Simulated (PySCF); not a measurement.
# Spin–spin coupling calculation of C₂H₁₀Si₄

System: C₂H₁₀Si₄.
Method: OLYP/LANL2DZ indirect spin-spin coupling, non-relativistic, gas phase (PySCF 2.14.0).

The run did not end well. The geometry comes from this level: GFN2-xTB, altered.

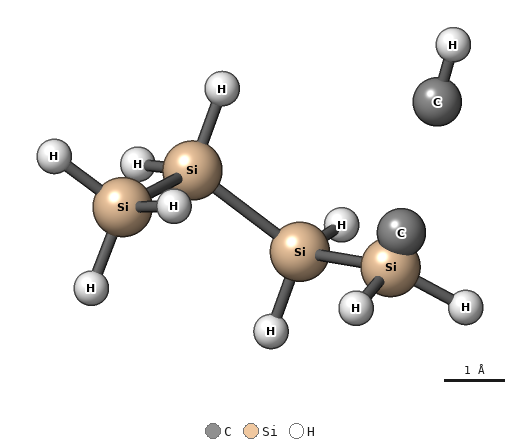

*The structure (ball-and-stick view, seen at a tilt). Sticks are drawn by distance; a stretched bond gets none, so the picture shows separate pieces.*

Bond lengths as drawn: C–H 1.05 Å, C–Si 0.65 Å, H–Si 1.46 to 1.47 Å and Si–Si 2.31 to 2.32 Å.

Input file
```
{"job": {"kind": "j", "xc": "OLYP", "basis": "LANL2DZ", "scf": {"diis": false, "max_cycle": 58}}, "charge": 0, "multiplicity": 1}
C      3.151814     0.530349    -1.244955
C      1.983626     0.371973     0.851125
Si     1.649212     0.300769     1.402885
Si    -0.004317    -1.305704     1.152929
Si    -1.377782    -0.977867    -0.693426
Si    -2.389118     1.098456    -0.800138
H      3.669668     0.603009    -2.158624
H      2.677218     0.047729     2.422220
H      1.097518     1.638692     1.668688
H     -0.817845    -1.312616     2.383166
H      0.607575    -2.644803     1.154255
H     -2.398365    -2.037243    -0.772875
H     -0.571697    -1.197538    -1.906114
H     -3.211706     1.354226     0.386611
H     -1.388531     2.167553    -0.854581
H     -3.268964     1.292771    -1.954537
```

The first line tells a small driver script what to run in PySCF; the rest is the geometry in Å.

Command:
```bash
OMP_NUM_THREADS=1 python <driver script> task.json out
```

What the program printed
```
final grid: 123840 points
cycle   1  E = -89.1013746029  dE = -3.068e+00  |g| = 2.134e+00  |ddm| = 5.756e+00
cycle   2  E = -70.2361105446  dE =  1.887e+01  |g| = 4.663e+00  |ddm| = 1.599e+01
cycle   3  E = -22.5081371913  dE =  4.773e+01  |g| = 4.357e+00  |ddm| = 5.339e+01
cycle   4  E = -41.7000230387  dE = -1.919e+01  |g| = 4.552e+00  |ddm| = 5.623e+01
cycle   5  E = -27.4893597695  dE =  1.421e+01  |g| = 4.966e+00  |ddm| = 5.222e+01
cycle   6  E = -33.4467367446  dE = -5.957e+00  |g| = 4.678e+00  |ddm| = 5.447e+01
cycle   7  E = -27.7176453885  dE =  5.729e+00  |g| = 5.210e+00  |ddm| = 6.152e+01
cycle   8  E = -33.2874920870  dE = -5.570e+00  |g| = 4.653e+00  |ddm| = 6.146e+01
cycle   9  E = -27.7300184399  dE =  5.557e+00  |g| = 5.219e+00  |ddm| = 6.164e+01
cycle  10  E = -33.2842463806  dE = -5.554e+00  |g| = 4.653e+00  |ddm| = 6.164e+01
cycle  11  E = -27.7302694402  dE =  5.554e+00  |g| = 5.219e+00  |ddm| = 6.165e+01
cycle  12  E = -33.2841681198  dE = -5.554e+00  |g| = 4.653e+00  |ddm| = 6.164e+01
cycle  13  E = -27.7302757779  dE =  5.554e+00  |g| = 5.219e+00  |ddm| = 6.165e+01
cycle  14  E = -33.2841660539  dE = -5.554e+00  |g| = 4.653e+00  |ddm| = 6.165e+01
cycle  15  E = -27.7302759487  dE =  5.554e+00  |g| = 5.219e+00  |ddm| = 6.165e+01
cycle  16  E = -33.2841659974  dE = -5.554e+00  |g| = 4.653e+00  |ddm| = 6.165e+01
cycle  17  E = -27.7302759535  dE =  5.554e+00  |g| = 5.219e+00  |ddm| = 6.165e+01
cycle  18  E = -33.2841659959  dE = -5.554e+00  |g| = 4.653e+00  |ddm| = 6.165e+01
cycle  19  E = -27.7302759536  dE =  5.554e+00  |g| = 5.219e+00  |ddm| = 6.165e+01
cycle  20  E = -33.2841659958  dE = -5.554e+00  |g| = 4.653e+00  |ddm| = 6.165e+01
cycle  21  E = -27.7302759536  dE =  5.554e+00  |g| = 5.219e+00  |ddm| = 6.165e+01
cycle  22  E = -33.2841659958  dE = -5.554e+00  |g| = 4.653e+00  |ddm| = 6.165e+01
cycle  23  E = -27.7302759536  dE =  5.554e+00  |g| = 5.219e+00  |ddm| = 6.165e+01
cycle  24  E = -33.2841659958  dE = -5.554e+00  |g| = 4.653e+00  |ddm| = 6.165e+01
cycle  25  E = -27.7302759536  dE =  5.554e+00  |g| = 5.219e+00  |ddm| = 6.165e+01
cycle  26  E = -33.2841659958  dE = -5.554e+00  |g| = 4.653e+00  |ddm| = 6.165e+01
cycle  27  E = -27.7302759536  dE =  5.554e+00  |g| = 5.219e+00  |ddm| = 6.165e+01
cycle  28  E = -33.2841659958  dE = -5.554e+00  |g| = 4.653e+00  |ddm| = 6.165e+01
cycle  29  E = -27.7302759536  dE =  5.554e+00  |g| = 5.219e+00  |ddm| = 6.165e+01
cycle  30  E = -33.2841659958  dE = -5.554e+00  |g| = 4.653e+00  |ddm| = 6.165e+01
cycle  31  E = -27.7302759536  dE =  5.554e+00  |g| = 5.219e+00  |ddm| = 6.165e+01
cycle  32  E = -33.2841659958  dE = -5.554e+00  |g| = 4.653e+00  |ddm| = 6.165e+01
cycle  33  E = -27.7302759536  dE =  5.554e+00  |g| = 5.219e+00  |ddm| = 6.165e+01
cycle  34  E = -33.2841659958  dE = -5.554e+00  |g| = 4.653e+00  |ddm| = 6.165e+01
cycle  35  E = -27.7302759536  dE =  5.554e+00  |g| = 5.219e+00  |ddm| = 6.165e+01
cycle  36  E = -33.2841659958  dE = -5.554e+00  |g| = 4.653e+00  |ddm| = 6.165e+01
cycle  37  E = -27.7302759536  dE =  5.554e+00  |g| = 5.219e+00  |ddm| = 6.165e+01
cycle  38  E = -33.2841659958  dE = -5.554e+00  |g| = 4.653e+00  |ddm| = 6.165e+01
cycle  39  E = -27.7302759536  dE =  5.554e+00  |g| = 5.219e+00  |ddm| = 6.165e+01
cycle  40  E = -33.2841659958  dE = -5.554e+00  |g| = 4.653e+00  |ddm| = 6.165e+01
cycle  41  E = -27.7302759536  dE =  5.554e+00  |g| = 5.219e+00  |ddm| = 6.165e+01
cycle  42  E = -33.2841659958  dE = -5.554e+00  |g| = 4.653e+00  |ddm| = 6.165e+01
cycle  43  E = -27.7302759536  dE =  5.554e+00  |g| = 5.219e+00  |ddm| = 6.165e+01
cycle  44  E = -33.2841659958  dE = -5.554e+00  |g| = 4.653e+00  |ddm| = 6.165e+01
cycle  45  E = -27.7302759536  dE =  5.554e+00  |g| = 5.219e+00  |ddm| = 6.165e+01
cycle  46  E = -33.2841659958  dE = -5.554e+00  |g| = 4.653e+00  |ddm| = 6.165e+01
cycle  47  E = -27.7302759536  dE =  5.554e+00  |g| = 5.219e+00  |ddm| = 6.165e+01
cycle  48  E = -33.2841659958  dE = -5.554e+00  |g| = 4.653e+00  |ddm| = 6.165e+01
cycle  49  E = -27.7302759536  dE =  5.554e+00  |g| = 5.219e+00  |ddm| = 6.165e+01
cycle  50  E = -33.2841659958  dE = -5.554e+00  |g| = 4.653e+00  |ddm| = 6.165e+01
cycle  51  E = -27.7302759536  dE =  5.554e+00  |g| = 5.219e+00  |ddm| = 6.165e+01
cycle  52  E = -33.2841659958  dE = -5.554e+00  |g| = 4.653e+00  |ddm| = 6.165e+01
cycle  53  E = -27.7302759536  dE =  5.554e+00  |g| = 5.219e+00  |ddm| = 6.165e+01
cycle  54  E = -33.2841659958  dE = -5.554e+00  |g| = 4.653e+00  |ddm| = 6.165e+01
cycle  55  E = -27.7302759536  dE =  5.554e+00  |g| = 5.219e+00  |ddm| = 6.165e+01
cycle  56  E = -33.2841659958  dE = -5.554e+00  |g| = 4.653e+00  |ddm| = 6.165e+01
cycle  57  E = -27.7302759536  dE =  5.554e+00  |g| = 5.219e+00  |ddm| = 6.165e+01
cycle  58  E = -33.2841659958  dE = -5.554e+00  |g| = 4.653e+00  |ddm| = 6.165e+01
SCF not converged, last energy = -33.2841659958
```

Outcome

```csv
quantity,value
outcome,not converged
total energy,−33.284166 hartree
HOMO,−37.04 eV
LUMO,−34.19 eV
dipole moment,366.01 D
hardware,"1 CPU thread, shared host"
wall time,25 s
peak memory,0.48 GiB
```

Diagnosis

Some settings of this run were drawn to be unusual or wrong. The run did not converge. At least one of its steps failed, so the values that rest on that step are not results.

Hardware: one thread of Arm Neoverse V1. The machine was shared with other jobs.
